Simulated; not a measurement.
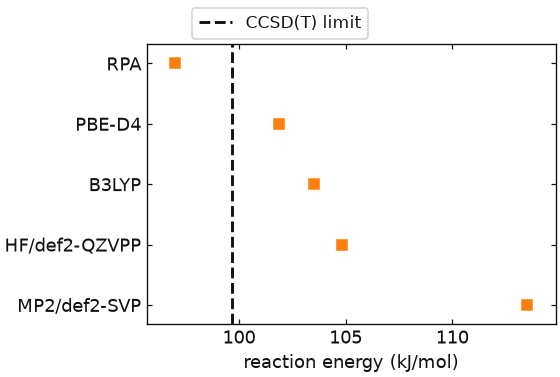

Electronic reaction energy of BSiH₄OCl ([SiH3]OBCl) + C₂H₆ (CC) → C₂H₉BOSi (CCBO[SiH3]) + HCl (Cl) (SMILES in brackets) at several levels (functionals in def2-TZVPP unless a basis is named), isolated molecules at PBE0-D4 triple-zeta geometries, minima by their frequencies, no zero-point or thermal terms. The line is frozen-core CCSD(T) at the basis limit (MP2 extrapolated from triple and quadruple zeta, plus CCSD(T) less MP2 in a smaller set). RPA holds a correlation term that converges slowly with the basis, so part of the distance to the limit is basis error. No dispersion term is added to B3LYP. The distance of MP2/def2-SVP to the limit includes basis error.

> What do zero-point energy and temperature add?

Zero-point change −11.4 kJ/mol; at 298.15 K and 1 bar the CCSD(T) limit plus thermal terms gives an enthalpy of reaction of 91.4 and a free energy of 89.7 kJ/mol (harmonic PBE0-D4 modes, ideal gas).

> What range do the values span, the line included?

From 97.0 kJ/mol (RPA) to 113.5 kJ/mol (MP2/def2-SVP).

Note: one conformer of each flexible molecule.
